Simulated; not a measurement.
**Nudged elastic band of C₁₈F (part 1 of 3)**

C₁₈F (slab, 19 atoms in the cell), computed with DFT PBE, scalar-relativistic, plane waves, PAW, spin-polarised.

It belongs to a series of runs on one base structure; here: band between the two ends. Figures and captions count atoms from 1; the log counts them from 0 in places.

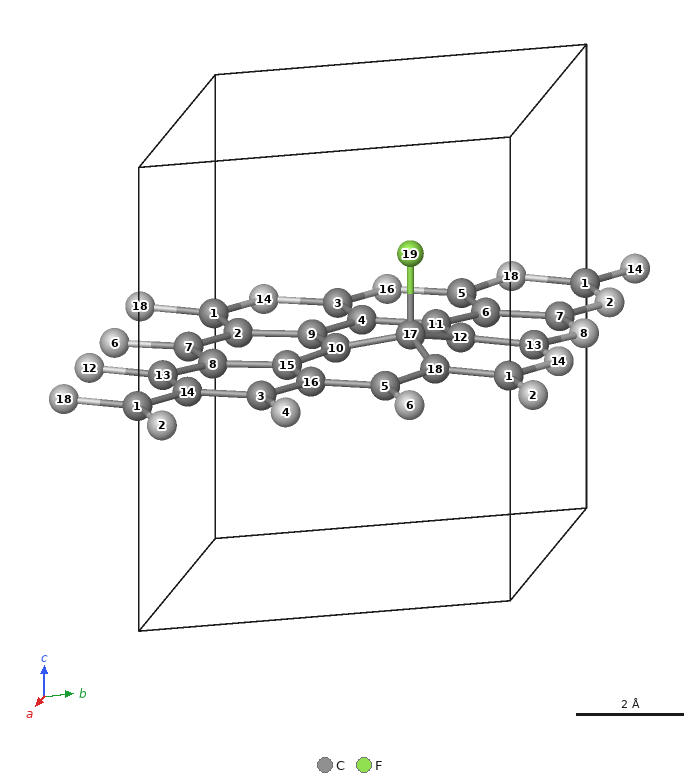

Figure 1. The starting structure (ball-and-stick view of the cell of the calculation, with the vacuum cut short, seen slightly off an axis; neighbours outside the cell are drawn fainter; atoms are numbered from 1 in the order of the input). An atom can appear more than once, as a periodic image. Near neighbours in the periodic cell (some may lie outside the picture): C has 3 C at 1.41 to 1.47 Å; C has 3 C at 1.47 Å and 1 F at 1.57 Å; F has 1 C at 1.57 Å.

Key numbers:

- outcome: converged
- highest image above the start: 0.279 eV
- highest image above the end: 0.279 eV
- electrons treated: 79
- hardware: 2 threads of Intel Xeon (Sapphire Rapids), 16 GiB of memory available, shared host
- wall time: 6.1 min (CPU time 11 min)
- peak memory: 2 GiB

Remarks:

Warnings of the run: spin is on but no starting moments are given.

Input:
```yaml
crystal:
  lattice:
    - [7.398, 0.0, 0.0]
    - [-3.699, 6.406856, 0.0]
    - [0.0, 0.0, 12.0]
  atoms:
    - { symbol: C, position: [-6.493e-05, -0.00399474, 0.07808376] }
    - { symbol: C, position: [0.2225715, 0.10772754, 0.07456359] }
    - { symbol: C, position: [0.00027865, 0.33001881, 0.07868702] }
    - { symbol: C, position: [0.2220157, 0.44088824, 0.0792007] }
    - { symbol: C, position: [-5.732e-05, 0.66368929, 0.078065] }
    - { symbol: C, position: [0.22257826, 0.77461894, 0.07459707] }
    - { symbol: C, position: [0.33361061, -0.00330972, 0.07427039] }
    - { symbol: C, position: [0.55568401, 0.10772215, 0.07455862] }
    - { symbol: C, position: [0.33428651, 0.33035791, 0.07801332] }
    - { symbol: C, position: [0.55481739, 0.43909566, 0.08376395] }
    - { symbol: C, position: [0.33429324, 0.66369135, 0.07810915] }
    - { symbol: C, position: [0.55481701, 0.77546744, 0.08391957] }
    - { symbol: C, position: [0.66660313, -0.0040012, 0.07810673] }
    - { symbol: C, position: [0.88940884, 0.10828057, 0.07922876] }
    - { symbol: C, position: [0.66660579, 0.33035183, 0.07799188] }
    - { symbol: C, position: [0.88941156, 0.44088603, 0.07917118] }
    - { symbol: C, position: [0.66693882, 0.66329681, 0.11114069] }
    - { symbol: C, position: [0.89119913, 0.77547259, 0.08385958] }
    - { symbol: F, position: [0.66692058, 0.66293201, 0.24216845] }
magnetization:
  spin_polarized: true
basis:
  ecutwfc: 420.0
kpoints:
  mp_grid: { grid: [2, 2, 1] }
hamiltonian:
  xc: pbe
scf:
  occupations: { method: gaussian, width: 0.05 }
  lower_state_search: "off"
neb:
  images: 7
  f_tol: 0.03
  initial_path: idpp
  max_iterations: 38
  spring: 10.0
  final_atoms:
    - { symbol: C, position: [-6.354e-05, -0.0040012, 0.07810673] }
    - { symbol: C, position: [0.22274217, 0.10828057, 0.07922876] }
    - { symbol: C, position: [-6.088e-05, 0.33035183, 0.07799188] }
    - { symbol: C, position: [0.22274489, 0.44088603, 0.07917118] }
    - { symbol: C, position: [0.00027215, 0.66329681, 0.11114069] }
    - { symbol: C, position: [0.22453246, 0.77547259, 0.08385958] }
    - { symbol: C, position: [0.3332684, -0.00399474, 0.07808376] }
    - { symbol: C, position: [0.55590483, 0.10772754, 0.07456359] }
    - { symbol: C, position: [0.33361198, 0.33001881, 0.07868702] }
    - { symbol: C, position: [0.55534903, 0.44088824, 0.0792007] }
    - { symbol: C, position: [0.33327601, 0.66368929, 0.078065] }
    - { symbol: C, position: [0.55591159, 0.77461894, 0.07459707] }
    - { symbol: C, position: [0.66694394, -0.00330972, 0.07427039] }
    - { symbol: C, position: [0.88901734, 0.10772215, 0.07455862] }
    - { symbol: C, position: [0.66761984, 0.33035791, 0.07801332] }
    - { symbol: C, position: [0.88815072, 0.43909566, 0.08376395] }
    - { symbol: C, position: [0.66762657, 0.66369135, 0.07810915] }
    - { symbol: C, position: [0.88815034, 0.77546744, 0.08391957] }
    - { symbol: F, position: [1.00025391, 0.66293201, 0.24216845] }
  order_check: true
```

Launched with:
```bash
dft run input.yaml --threads 2 --pin off --max-ram 5120MiB --backend cpu --events-out ev --progress --plain --runs-dir out
```

The program's output:
```
Warning: neb: disabling space-group detection — the band's intermediate images generally break the endpoint symmetry, so no spatial operation reduces the k-mesh or symmetrises the density, except that a semilocal band can use its path's symmetry ahead of convergence; time reversal is kept, so that k and −k are solved as one point where they differ and the mesh holds both, and exact exchange and, on two spinor components, a DFT+U term hold to it where the run has them: on two components no moment then forms, and a state that bears one, which a typed moment (crystal.atoms[].spin; refused beside efield: under a hybrid functional) reaches, can lie lower, under hf by electronvolts; crystal.symmetry.detect: false (a key that needs symmetry detection or time reversal refuses this as the deck is read) with time_reversal: false beside it drops time reversal too
Engine: dft, x86_64-unknown-linux-gnu
Pseudopotentials: kind: paw
Pseudopotential: C, paw, valence charge 4, recommended cutoff 420 eV (normal), C.paw
Pseudopotential: F, paw, valence charge 7, recommended cutoff 420 eV (normal), F.paw
Functional definition: PBE
  parameter kappa = 0.804
  parameter beta = 0.06672455060314922
  exchange = pbe_x(kappa = kappa, mu = beta*pi^2/3)
  correlation = pbe_c(beta = beta)
parallel-image band execution: 2 concurrent image workers
NEB image 0
Crystal: 19 atoms, lattice volume = 568.775 Å³
Basis set: ecut = 420 eV, 11177 PW (Γ), exchange–correlation on 100×100×162 points (8 copies of the dense FFT grid, shifted against one another)
Bands: 59, of which v1, the nominal top of the filled ones, is band 40 counted from 1 (39 counted from 0)
Symmetry: 1 space group operations
k-points: 4
Non-local potential: C, projectors of the file, l = 0: 2, l = 1: 2, l = 2: 1
Non-local potential: F, projectors of the file, l = 0: 2, l = 1: 2, l = 2: 1
PAW form: soft (Blöchl's): semilocal exchange-correlation on the pseudo side does not see the compensation charge
PAW one-centre angular grid: C, 110 points (default); XC on 64 Gauss nodes
PAW one-centre angular grid: F, 110 points (default); XC on 64 Gauss nodes
Initial density: superposition of atomic densities (neutral atoms: chi_scale 0, normalization atom)
Initial wavefunctions: pseudopotential atomic-orbital guess
Functional: x = pbe(κ = 0.804, μ = 0.2195149727645171), c = pbe(β = 0.06672455060314922)
SCF iter   1: F=—  HF=-5332.576945 eV  |F-HF|=—  |Δ(HF+E_count)|=         —  Δρ=3.53e-2 (↑3.53e-2 ↓3.53e-2)  dr2=2.40e1  dr2_m=0.00e0  M=0.000 μB ∫|m|=0.000 μB  β_m=0.30  ethr=3.10e-3  ⟨swp⟩=7.8  Hψ=1246  notcnv=0  defer=25
preconditioner: auto → Resta (q_TF=auto, 1.963 Å⁻¹)  ε∞=1.7  [insulator: Δε(μ)=0.665 eV  Ē_g=16.113 eV  σ=0.050 eV  W_gap=1.00  n_scr=72 (ndim 8)  ℏωp=13.8 eV  f_vac=0.635  D(μ)=0.00/eV (n_scr^D=0)  ε∞_Penn≈1.7  vacuum switching on, ρ_ref=1.9e-2 e/Å³]
spin=Collinear: Resta preconditioning applied to the charge; magnetization (m = ρ↑ − ρ↓) channel mixes plain (no charge-response kernel on spin).
SCF iter   2: F=—  HF=-5326.793762 eV  |F-HF|=—  |Δ(HF+E_count)|=    5.78e0  Δρ=2.26e-2 (↑2.26e-2 ↓2.26e-2)  dr2=9.68e0  dr2_m=0.00e0  M=0.000 μB ∫|m|=0.000 μB  β_m=0.55  ethr=3.10e-3  ⟨swp⟩=2.0  Hψ=449  notcnv=0  defer=59
SCF iter   3: F=—  HF=-5323.319075 eV  |F-HF|=—  |Δ(HF+E_count)|=    3.47e0  Δρ=6.57e-3 (↑6.57e-3 ↓6.57e-3)  dr2=7.04e-1  dr2_m=0.00e0  M=0.000 μB ∫|m|=0.000 μB  β_m=0.46  ethr=3.10e-3  ⟨swp⟩=3.0  Hψ=369  notcnv=0  defer=59
SCF iter   4: F=—  HF=-5323.147554 eV  |F-HF|=—  |Δ(HF+E_count)|=   1.72e-1  Δρ=1.82e-3 (↑1.82e-3 ↓1.82e-3)  dr2=2.69e-2  dr2_m=0.00e0  M=0.000 μB ∫|m|=0.000 μB  β_m=0.60  ethr=8.91e-4  ⟨swp⟩=4.8  Hψ=476  notcnv=0  defer=53
SCF iter   5: F=—  HF=-5323.153801 eV  |F-HF|=—  |Δ(HF+E_count)|=   6.25e-3  Δρ=4.65e-4 (↑4.65e-4 ↓4.65e-4)  dr2=4.03e-3  dr2_m=0.00e0  M=0.000 μB ∫|m|=0.000 μB  β_m=0.58  ethr=3.41e-5  ⟨swp⟩=2.0  Hψ=455  notcnv=0  defer=53
SCF iter   6: F=—  HF=-5323.154021 eV  |F-HF|=—  |Δ(HF+E_count)|=   2.20e-4  Δρ=1.04e-4 (↑1.04e-4 ↓1.04e-4)  dr2=2.89e-4  dr2_m=0.00e0  M=0.000 μB ∫|m|=0.000 μB  β_m=0.55  ethr=5.10e-6  ⟨swp⟩=2.0  Hψ=315  notcnv=0  defer=53
SCF iter   7: F=—  HF=-5323.154061 eV  |F-HF|=—  |Δ(HF+E_count)|=   4.03e-5  Δρ=4.28e-5 (↑4.28e-5 ↓4.28e-5)  dr2=3.34e-5  dr2_m=0.00e0  M=0.000 μB ∫|m|=0.000 μB  β_m=0.61  ethr=3.65e-7  ⟨swp⟩=2.0  Hψ=291  notcnv=0  defer=53
SCF iter   8: F=—  HF=-5323.154148 eV  |F-HF|=—  |Δ(HF+E_count)|=   8.66e-5  Δρ=1.78e-5 (↑1.78e-5 ↓1.78e-5)  dr2=4.89e-6  dr2_m=0.00e0  M=0.000 μB ∫|m|=0.000 μB  β_m=0.66  ethr=4.22e-8  ⟨swp⟩=2.0  Hψ=337  notcnv=0  defer=53
SCF iter   9: F=—  HF=-5323.154151 eV  |F-HF|=—  |Δ(HF+E_count)|=   2.72e-6  Δρ=2.92e-6 (↑2.92e-6 ↓2.92e-6)  dr2=1.47e-7  dr2_m=0.00e0  M=0.000 μB ∫|m|=0.000 μB  β_m=0.69  ethr=6.19e-9  ⟨swp⟩=2.0  Hψ=341  notcnv=0  defer=53
SCF iter  10: F=-5323.154151 eV  HF=-5323.154151 eV  |F-HF|=4.78e-8  |Δ(HF+E_count)|=   5.93e-8  Δρ=1.18e-6 (↑1.18e-6 ↓1.18e-6)  dr2=5.96e-8  dr2_m=0.00e0  M=0.000 μB ∫|m|=0.000 μB  ethr=1.27e-10  ⟨swp⟩=4.0  Hψ=688  notcnv=0
SCF 1 converged in 10 iterations: F = -5323.154151 eV  dr2 = 5.96e-8
  greatest PAW one-centre occupation: 0.935 electrons in one spin orbital (limit 2), on the F atom at site 18 (counted from 0), in its partial waves of l = 0
NSCF: frozen V_eff on 4 k-points
NEB image 8
SCF iter   1: F=—  HF=-5332.576630 eV  |F-HF|=—  |Δ(HF+E_count)|=         —  Δρ=3.53e-2 (↑3.53e-2 ↓3.53e-2)  dr2=2.40e1  dr2_m=0.00e0  M=0.000 μB ∫|m|=0.000 μB  β_m=0.30  ethr=3.10e-3  ⟨swp⟩=8.0  Hψ=1246  notcnv=0  defer=25
preconditioner: auto → Resta (q_TF=auto, 1.963 Å⁻¹)  ε∞=1.7  [insulator: Δε(μ)=0.665 eV  Ē_g=16.114 eV  σ=0.050 eV  W_gap=1.00  n_scr=72 (ndim 8)  ℏωp=13.8 eV  f_vac=0.635  D(μ)=0.00/eV (n_scr^D=0)  ε∞_Penn≈1.7  vacuum switching on, ρ_ref=1.9e-2 e/Å³]
spin=Collinear: Resta preconditioning applied to the charge; magnetization (m = ρ↑ − ρ↓) channel mixes plain (no charge-response kernel on spin).
SCF iter   2: F=—  HF=-5326.796576 eV  |F-HF|=—  |Δ(HF+E_count)|=    5.78e0  Δρ=2.26e-2 (↑2.26e-2 ↓2.26e-2)  dr2=9.69e0  dr2_m=0.00e0  M=0.000 μB ∫|m|=0.000 μB  β_m=0.55  ethr=3.10e-3  ⟨swp⟩=2.0  Hψ=449  notcnv=0  defer=59
SCF iter   3: F=—  HF=-5323.322307 eV  |F-HF|=—  |Δ(HF+E_count)|=    3.47e0  Δρ=6.62e-3 (↑6.62e-3 ↓6.62e-3)  dr2=7.16e-1  dr2_m=0.00e0  M=0.000 μB ∫|m|=0.000 μB  β_m=0.46  ethr=3.10e-3  ⟨swp⟩=3.0  Hψ=369  notcnv=0  defer=59
SCF iter   4: F=—  HF=-5323.147563 eV  |F-HF|=—  |Δ(HF+E_count)|=   1.75e-1  Δρ=1.82e-3 (↑1.82e-3 ↓1.82e-3)  dr2=2.70e-2  dr2_m=0.00e0  M=0.000 μB ∫|m|=0.000 μB  β_m=0.61  ethr=9.07e-4  ⟨swp⟩=5.0  Hψ=477  notcnv=0  defer=53
SCF iter   5: F=—  HF=-5323.153824 eV  |F-HF|=—  |Δ(HF+E_count)|=   6.26e-3  Δρ=4.68e-4 (↑4.68e-4 ↓4.68e-4)  dr2=4.12e-3  dr2_m=0.00e0  M=0.000 μB ∫|m|=0.000 μB  β_m=0.58  ethr=3.42e-5  ⟨swp⟩=2.0  Hψ=455  notcnv=0  defer=53
SCF iter   6: F=—  HF=-5323.154034 eV  |F-HF|=—  |Δ(HF+E_count)|=   2.11e-4  Δρ=1.04e-4 (↑1.04e-4 ↓1.04e-4)  dr2=2.98e-4  dr2_m=0.00e0  M=0.000 μB ∫|m|=0.000 μB  β_m=0.55  ethr=5.22e-6  ⟨swp⟩=2.0  Hψ=310  notcnv=0  defer=53
SCF iter   7: F=—  HF=-5323.154073 eV  |F-HF|=—  |Δ(HF+E_count)|=   3.90e-5  Δρ=4.30e-5 (↑4.30e-5 ↓4.30e-5)  dr2=3.47e-5  dr2_m=0.00e0  M=0.000 μB ∫|m|=0.000 μB  β_m=0.61  ethr=3.77e-7  ⟨swp⟩=2.0  Hψ=292  notcnv=0  defer=53
SCF iter   8: F=—  HF=-5323.154148 eV  |F-HF|=—  |Δ(HF+E_count)|=   7.47e-5  Δρ=1.81e-5 (↑1.81e-5 ↓1.81e-5)  dr2=4.99e-6  dr2_m=0.00e0  M=0.000 μB ∫|m|=0.000 μB  β_m=0.66  ethr=4.39e-8  ⟨swp⟩=2.0  Hψ=334  notcnv=0  defer=53
SCF iter   9: F=—  HF=-5323.154151 eV  |F-HF|=—  |Δ(HF+E_count)|=   2.83e-6  Δρ=2.93e-6 (↑2.93e-6 ↓2.93e-6)  dr2=1.41e-7  dr2_m=0.00e0  M=0.000 μB ∫|m|=0.000 μB  β_m=0.70  ethr=6.32e-9  ⟨swp⟩=2.0  Hψ=341  notcnv=0  defer=53
SCF iter  10: F=-5323.154151 eV  HF=-5323.154151 eV  |F-HF|=4.79e-8  |Δ(HF+E_count)|=   6.08e-8  Δρ=1.16e-6 (↑1.16e-6 ↓1.16e-6)  dr2=5.90e-8  dr2_m=0.00e0  M=0.000 μB ∫|m|=0.000 μB  ethr=1.27e-10  ⟨swp⟩=4.0  Hψ=688  notcnv=0
SCF 2 converged in 10 iterations: F = -5323.154151 eV  dr2 = 5.90e-8
NSCF: frozen V_eff on 4 k-points
NEB end point (image 0): max|allowed force component| = 1.902e-2 eV/Å (the criterion of neb.relax_end_points is 1.000e-2)
NEB end point (image 8): max|allowed force component| = 1.902e-2 eV/Å (the criterion of neb.relax_end_points is 1.000e-2)
NEB image 1
SCF iter   1: F=—  HF=-5332.465739 eV  |F-HF|=—  |Δ(HF+E_count)|=         —  Δρ=3.57e-2 (↑3.57e-2 ↓3.57e-2)  dr2=2.46e1  dr2_m=0.00e0  M=0.000 μB ∫|m|=0.000 μB  β_m=0.30  ethr=3.10e-3  ⟨swp⟩=9.8  Hψ=1363  notcnv=0  defer=20
[...]
preconditioner: auto → Resta (q_TF=auto, 1.963 Å⁻¹)  ε∞=1.7  [insulator: Δε(μ)=0.950 eV  Ē_g=15.981 eV  σ=0.050 eV  W_gap=1.00  n_scr=72 (ndim 8)  ℏωp=13.8 eV  f_vac=0.633  D(μ)=0.00/eV (n_scr^D=0)  ε∞_Penn≈1.7  vacuum switching on, ρ_ref=1.9e-2 e/Å³]
spin=Collinear: Resta preconditioning applied to the charge; magnetization (m = ρ↑ − ρ↓) channel mixes plain (no charge-response kernel on spin).
  greatest PAW one-centre occupation: 0.934 electrons in one spin orbital (limit 2), on the F atom at site 18 (counted from 0), in its partial waves of l = 0
NEB image 2
preconditioner: auto → Resta (q_TF=auto, 1.963 Å⁻¹)  ε∞=1.8  [insulator: Δε(μ)=1.318 eV  Ē_g=15.923 eV  σ=0.050 eV  W_gap=1.00  n_scr=72 (ndim 8)  ℏωp=13.8 eV  f_vac=0.631  D(μ)=0.00/eV (n_scr^D=0)  ε∞_Penn≈1.8  vacuum switching on, ρ_ref=1.8e-2 e/Å³]
spin=Collinear: Resta preconditioning applied to the charge; magnetization (m = ρ↑ − ρ↓) channel mixes plain (no charge-response kernel on spin).
  greatest PAW one-centre occupation: 0.933 electrons in one spin orbital (limit 2), on the F atom at site 18 (counted from 0), in its partial waves of l = 0
NEB image 3
preconditioner: auto → Resta (q_TF=auto, 1.963 Å⁻¹)  ε∞=1.8  [insulator: Δε(μ)=1.613 eV  Ē_g=15.893 eV  σ=0.050 eV  W_gap=1.00  n_scr=72 (ndim 8)  ℏωp=13.8 eV  f_vac=0.630  D(μ)=0.00/eV (n_scr^D=0)  ε∞_Penn≈1.8  vacuum switching on, ρ_ref=1.8e-2 e/Å³]
spin=Collinear: Resta preconditioning applied to the charge; magnetization (m = ρ↑ − ρ↓) channel mixes plain (no charge-response kernel on spin).
preconditioner: auto → LDOS  [metal: Δε(μ)=0.023 eV  Ē_g=15.365 eV  σ=0.050 eV  W_gap=0.26  n_scr=72 (ndim 8)  ℏωp=13.8 eV  f_vac=0.638  D(μ)=17.63/eV (n_scr^D=134)]
spin=Collinear: LDOS preconditioning applied to the charge; magnetization (m = ρ↑ − ρ↓) channel mixes plain (no charge-response kernel on spin).
  greatest PAW one-centre occupation: 0.932 electrons in one spin orbital (limit 2), on the F atom at site 18 (counted from 0), in its partial waves of l = 0
NEB image 4
preconditioner: auto → Resta (q_TF=auto, 1.963 Å⁻¹)  ε∞=1.8  [insulator: Δε(μ)=1.735 eV  Ē_g=15.890 eV  σ=0.050 eV  W_gap=1.00  n_scr=72 (ndim 8)  ℏωp=13.8 eV  f_vac=0.630  D(μ)=0.00/eV (n_scr^D=0)  ε∞_Penn≈1.8  vacuum switching on, ρ_ref=1.8e-2 e/Å³]
spin=Collinear: Resta preconditioning applied to the charge; magnetization (m = ρ↑ − ρ↓) channel mixes plain (no charge-response kernel on spin).
NEB image 5
preconditioner: auto → Resta (q_TF=auto, 1.963 Å⁻¹)  ε∞=1.8  [insulator: Δε(μ)=1.613 eV  Ē_g=15.898 eV  σ=0.050 eV  W_gap=1.00  n_scr=72 (ndim 8)  ℏωp=13.8 eV  f_vac=0.630  D(μ)=0.00/eV (n_scr^D=0)  ε∞_Penn≈1.8  vacuum switching on, ρ_ref=1.8e-2 e/Å³]
spin=Collinear: Resta preconditioning applied to the charge; magnetization (m = ρ↑ − ρ↓) channel mixes plain (no charge-response kernel on spin).
preconditioner: auto → LDOS  [metal: Δε(μ)=0.023 eV  Ē_g=15.376 eV  σ=0.050 eV  W_gap=0.26  n_scr=72 (ndim 8)  ℏωp=13.8 eV  f_vac=0.638  D(μ)=17.60/eV (n_scr^D=134)]
spin=Collinear: LDOS preconditioning applied to the charge; magnetization (m = ρ↑ − ρ↓) channel mixes plain (no charge-response kernel on spin).
NEB image 6
preconditioner: auto → Resta (q_TF=auto, 1.963 Å⁻¹)  ε∞=1.8  [insulator: Δε(μ)=1.317 eV  Ē_g=15.926 eV  σ=0.050 eV  W_gap=1.00  n_scr=72 (ndim 8)  ℏωp=13.8 eV  f_vac=0.631  D(μ)=0.00/eV (n_scr^D=0)  ε∞_Penn≈1.8  vacuum switching on, ρ_ref=1.8e-2 e/Å³]
spin=Collinear: Resta preconditioning applied to the charge; magnetization (m = ρ↑ − ρ↓) channel mixes plain (no charge-response kernel on spin).
NEB image 7
preconditioner: auto → Resta (q_TF=auto, 1.963 Å⁻¹)  ε∞=1.8  [insulator: Δε(μ)=0.950 eV  Ē_g=15.974 eV  σ=0.050 eV  W_gap=1.00  n_scr=72 (ndim 8)  ℏωp=13.8 eV  f_vac=0.633  D(μ)=0.00/eV (n_scr^D=0)  ε∞_Penn≈1.8  vacuum switching on, ρ_ref=1.9e-2 e/Å³]
spin=Collinear: Resta preconditioning applied to the charge; magnetization (m = ρ↑ − ρ↓) channel mixes plain (no charge-response kernel on spin).
NEB iter   1: max|band force component| = 2.236e0 eV/Å  barrier→ = 0.7521 eV  barrier← = 0.7521 eV  Δτ_max = 0.1326 Å  (109 SCF iters)
  M     (μB):  +0.0000  +0.0000  +0.0000  +0.0000  +0.0000  +0.0000  +0.0000  +0.0000  +0.0000
  M_abs (μB):   0.0000   0.0000   0.0000   0.0000   0.0000   0.0000   0.0000   0.0000   0.0000
```
